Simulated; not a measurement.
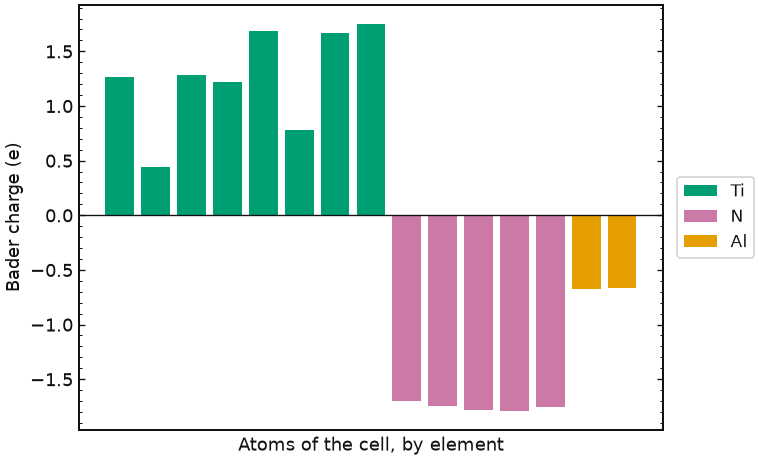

Bader charges of the atoms (positive: electrons lost).

Calculation on Ti8Al2N5 (defect cell), 15 atoms in the cell.

Method: DFT with PBE, PAW plane waves, no spin polarisation, 7×7×1 k mesh, 420 eV cutoff, Fermi-Dirac smearing of 0.1 eV.

Which way does charge flow, and how much?

Answer. The Bader charges are Ti from +0.44 to +1.75 e, Al −0.67 e and N from −1.79 to −1.70 e. Summed over the cell, Ti gives up most (10.1 e) and N takes most (8.8 e).

Are all Ti atoms alike?

Answer. The charges of the Ti atoms differ by up to 1.31 e, so they sit on unlike sites.

The atoms aren't at rest in this cell (largest force 2.4 eV/Å), so the relaxed material can differ.

Timing: the run behind this (15 atoms in its input) took 2.9 min of wall time on 2 threads (processor not recorded). The program was a development build.
